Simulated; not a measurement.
# Calculations on C3H9BN2

Part 1: Relaxation

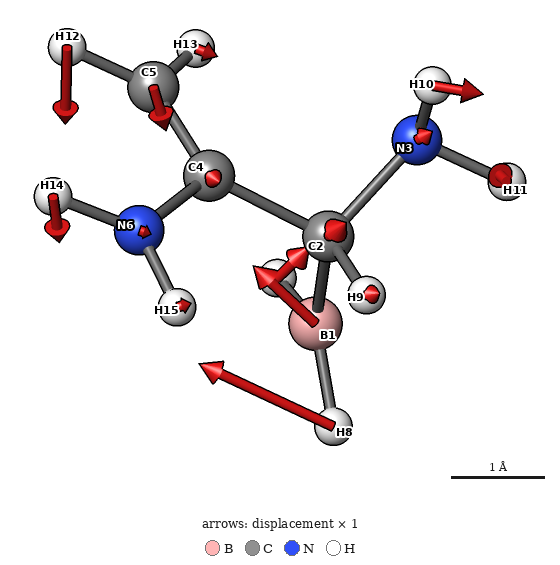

This is a relaxation of C3H9BN2. The starting structure is drawn; red arrows show the displacements, at their true length. The two geometries are superimposed by the best rigid fit.

The picture is a ball-and-stick view, seen at a tilt.

The run was meant to prepare an end point of a later path (inversion) calculation, from a guessed geometry; whether the relaxed structure still is that end point isn't judged here.

All numbers below come from an electronic-structure code, RKS PBE0-D4/def2-SVP.

Input
```yaml
crystal:
  periodic: [false, false, false]
  atoms:
    - { symbol: B, position_ang: [0.2976, -1.9057, -0.2362] }
    - { symbol: C, position_ang: [0.2711, -0.4752, 0.5428] }
    - { symbol: "N", position_ang: [1.6242, -0.0542, 0.7736] }
    - { symbol: C, position_ang: [-0.4054, 0.5923, -0.2421] }
    - { symbol: C, position_ang: [0.0549, 1.1416, -1.3453] }
    - { symbol: "N", position_ang: [-1.8035, 0.9607, 0.1684] }
    - { symbol: H, position_ang: [0.7774, -1.9447, -1.3107] }
    - { symbol: H, position_ang: [-0.2386, -2.788, 0.2216] }
    - { symbol: H, position_ang: [-0.225, -0.6175, 1.5648] }
    - { symbol: H, position_ang: [1.6398, 0.8435, 1.3479] }
    - { symbol: H, position_ang: [2.0995, -0.7565, 1.4405] }
    - { symbol: H, position_ang: [-0.4791, 1.8988, -1.8743] }
    - { symbol: H, position_ang: [0.9933, 0.9022, -1.6886] }
    - { symbol: H, position_ang: [-2.379, 1.6742, -0.3365] }
    - { symbol: H, position_ang: [-2.249, 0.4779, 1.0036] }
basis:
  gaussian: { orbitals: def2-SVP }
hamiltonian:
  xc: pbe0
  dispersion: d4
relax:
  f_tol: 0.015
  max_steps: 40
```

Launched with:
```bash
dft run input.yaml --threads 2 --pin off --max-ram 3072MiB --backend cpu --events-out ev --progress --plain --runs-dir out
```

### What did the optimiser do to the structure, and how much energy did it gain?

The energy falls by 42.2 kcal/mol in 18 accepted moves (21 points after the start). Largest force component: 5.4 eV/Å at the start, 0.013 eV/Å at the end. The line search rejected the trial steps at points 16, 18, 20 of the run, counted from 0. H8 moves most after the best rigid fit: 1.65 Å. Largest moves by element: H 1.65 Å, B 0.98 Å, C 0.59 Å, N 0.24 Å. Near-neighbour distances that change, for instance: B1–C5 3.252 → 1.748 Å, B1–C4 2.595 → 1.821 Å, C4–N6 1.503 → 1.351 Å, C4–C5 1.316 → 1.422 Å. New bonds form, among them: B1–C5 (3.25 → 1.75 Å). Bond angles that change, for instance: B1–C2–C4 112.7° → 69.4°, C2–C4–C5 125.7° → 111.2°, C2–B1–H7 118.2° → 106.9°. Cost: 61 s on 2 threads of INTEL(R) XEON(R) PLATINUM 8581C CPU @ 2.30GHz (Emerald Rapids), with other jobs on the host, peak memory 0.37 GiB.

Part 2: Relaxation

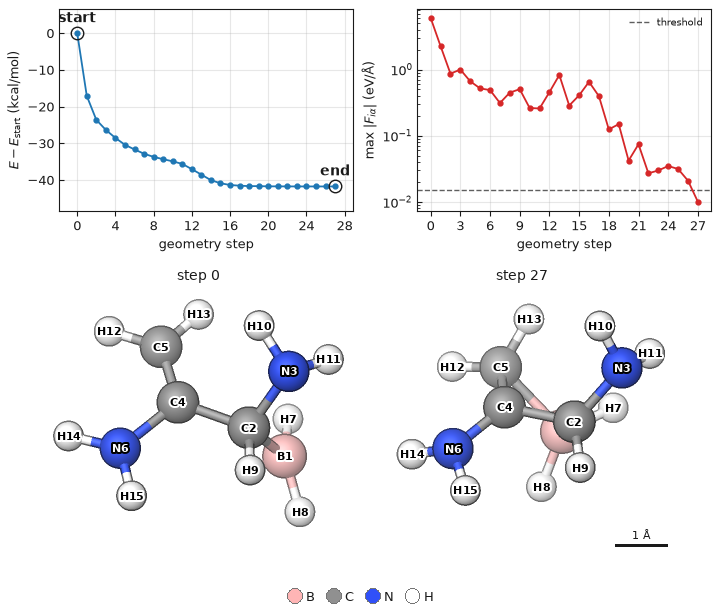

First and last geometry of a relaxation of C₃H₉BN₂, with the history of the run. Style: ball-and-stick. Shown at a tilt.

The run was meant to prepare an end point of a later path (inversion) calculation, from a guessed geometry; whether the relaxed structure still is that end point isn't judged here.

These are results of RKS PBE0-D4/def2-SVP, not measurements.

Input
```yaml
crystal:
  periodic: [false, false, false]
  atoms:
    - { symbol: B, position_ang: [0.2976, -1.9057, -0.2362] }
    - { symbol: C, position_ang: [0.2711, -0.4752, 0.5428] }
    - { symbol: "N", position_ang: [1.6242, -0.0542, 0.7736] }
    - { symbol: C, position_ang: [-0.4054, 0.5923, -0.2421] }
    - { symbol: C, position_ang: [0.0549, 1.1416, -1.3453] }
    - { symbol: "N", position_ang: [-1.8035, 0.9607, 0.1684] }
    - { symbol: H, position_ang: [0.7774, -1.9447, -1.3107] }
    - { symbol: H, position_ang: [-0.2386, -2.788, 0.2216] }
    - { symbol: H, position_ang: [-0.225, -0.6175, 1.5648] }
    - { symbol: H, position_ang: [1.82075, 0.85855, 0.25961] }
    - { symbol: H, position_ang: [2.29284, -0.74042, 0.2777] }
    - { symbol: H, position_ang: [-0.4791, 1.8988, -1.8743] }
    - { symbol: H, position_ang: [0.9933, 0.9022, -1.6886] }
    - { symbol: H, position_ang: [-2.379, 1.6742, -0.3365] }
    - { symbol: H, position_ang: [-2.249, 0.4779, 1.0036] }
basis:
  gaussian: { orbitals: def2-SVP }
hamiltonian:
  xc: pbe0
  dispersion: d4
relax:
  f_tol: 0.015
  max_steps: 40
```

Launched with:
```bash
dft run input.yaml --threads 2 --pin off --max-ram 3072MiB --backend cpu --events-out ev --progress --plain --runs-dir out
```

Did the run converge, and what did it change?

Answer. It converged. The largest move after the best rigid fit is that of H8, 1.70 Å. By element the largest moves are H 1.70 Å, B 1.01 Å, C 0.63 Å, N 0.23 Å. Some distances before and after: B1–C5 3.252 → 1.741 Å, B1–C4 2.595 → 1.817 Å, C4–N6 1.503 → 1.350 Å, C4–C5 1.316 → 1.428 Å. New bonds form, among them: B1–C5 (3.25 → 1.74 Å). Bond angles that change, for instance: B1–C2–C4 112.7° → 68.9°, C2–C4–C5 125.7° → 111.8°, N3–C2–C4 107.6° → 121.5°. Over 27 geometry steps the energy falls by 41.7 kcal/mol. Largest force component: 6 eV/Å at the start, 0.01 eV/Å at the end. The run took 80 s on 2 threads of INTEL(R) XEON(R) PLATINUM 8581C CPU @ 2.30GHz (Emerald Rapids), on a shared host, peak memory 0.36 GiB.

| step | E − E(0), kcal/mol | largest force component, eV/Å |
| --- | --- | --- |
| 0 | 0.00 | 6.0094 |
| 1 | -17.05 | 2.2589 |
| 2 | -23.58 | 0.8676 |
| 3 | -26.33 | 0.9990 |
| 4 | -28.51 | 0.6638 |
| 5 | -30.38 | 0.5188 |
| 6 | -31.65 | 0.4897 |
| 7 | -32.81 | 0.3124 |
| 8 | -33.67 | 0.4491 |
| 9 | -34.29 | 0.5048 |
| 10 | -34.88 | 0.2630 |
| 11 | -35.58 | 0.2581 |
| 12 | -37.01 | 0.4555 |
| 13 | -38.50 | 0.8261 |
| 14 | -40.01 | 0.2859 |
| 15 | -40.84 | 0.4079 |
| 16 | -41.32 | 0.6517 |
| 17 | -41.51 | 0.3962 |
| 18 | -41.63 | 0.1248 |
| 19 | -41.63 | 0.1497 |
| 20 | -41.69 | 0.0423 |
| 21 | -41.69 | 0.0744 |
| 22 | -41.71 | 0.0271 |
| 23 | -41.71 | 0.0299 |
| 24 | -41.72 | 0.0349 |
| 25 | -41.72 | 0.0315 |
| 26 | -41.72 | 0.0210 |
| 27 | -41.72 | 0.0101 |

Part 3: Path

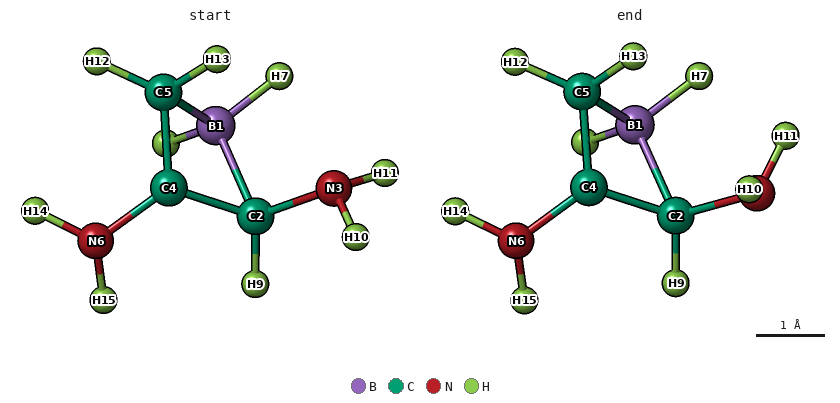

The two relaxed end points of a path for C$_{3}$H$_{9}$BN$_{2}$. The picture is a ball-and-stick view, seen at a tilt.

The calculation used an electronic-structure code, RKS PBE0-D4/def2-SVP.

Settings: 9 movable images; climbing image; force threshold 0.05 eV/Å; iteration limit 52.

Start:
```xyz
15

B     0.0388   -1.0389   -0.6381
C     0.3478   -0.2315    0.8582
N     1.7465    0.0556    0.9386
C    -0.4614    0.5947   -0.0071
C     0.0160    0.5586   -1.3465
N    -1.7463    0.8720    0.3048
H     1.0718   -1.5838   -0.9646
H    -1.0011   -1.6627   -0.7012
H    -0.1714   -0.5626    1.7757
H     1.9684    0.6293    1.7494
H     2.2901   -0.8008    0.9961
H    -0.6594    0.8756   -2.1466
H     1.0703    0.8015   -1.4844
H    -2.4082    0.9838   -0.4529
H    -2.1239    0.4585    1.1484
```

End:
```xyz
15

B     0.0377   -1.0600   -0.5954
C     0.2799   -0.3158    0.9583
N     1.6698   -0.1113    1.2336
C    -0.4485    0.5575    0.0742
C     0.1010    0.5549   -1.2440
N    -1.7408    0.8655    0.3151
H     1.0748   -1.6341   -0.8582
H    -1.0103   -1.6494   -0.7602
H    -0.3071   -0.6662    1.8225
H     1.9458    0.8653    1.2215
H     2.2740   -0.6425    0.6163
H    -0.5259    0.9186   -2.0635
H     1.1607    0.7955   -1.3409
H    -2.3532    1.0270   -0.4747
H    -2.1797    0.4443    1.1249
```

**Predict the minimum-energy path and its barrier.**

Forward barrier 3.31 kcal/mol, backward barrier 1.40 kcal/mol, with image 7 at the top; the reaction energy is +1.90 kcal/mol. The motion is an umbrella inversion at N3. No bond forms or breaks between the ends. Among the angles between lasting bonds that change up to the highest image: H10–N3–H11 108.3° → 118.4°, C2–N3–H10 111.8° → 121.2°. The band converged in 30 iterations. The largest component of the band force went from 5.7 to 0.04 eV/Å. The climbing image converged on the top of the path. Its vibrational analysis gives one imaginary mode (553i cm⁻¹), as a transition state must have.

Energies of the converged images:

```csv
image,path (Å),E (kcal/mol)
0,0.00,0.00
1,0.09,0.05
2,0.17,0.25
3,0.26,0.70
4,0.34,1.45
5,0.43,2.34
6,0.51,3.05
7,0.60,3.31
8,0.77,2.59
9,0.94,1.96
10,1.10,1.90
```

The geometry at the top of the path:

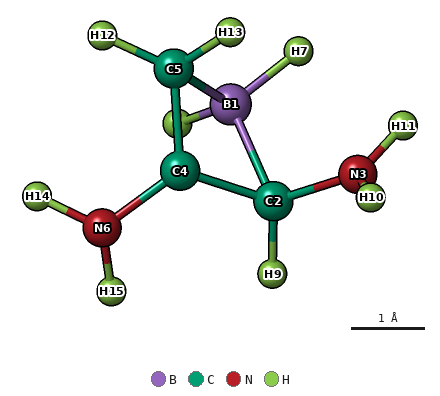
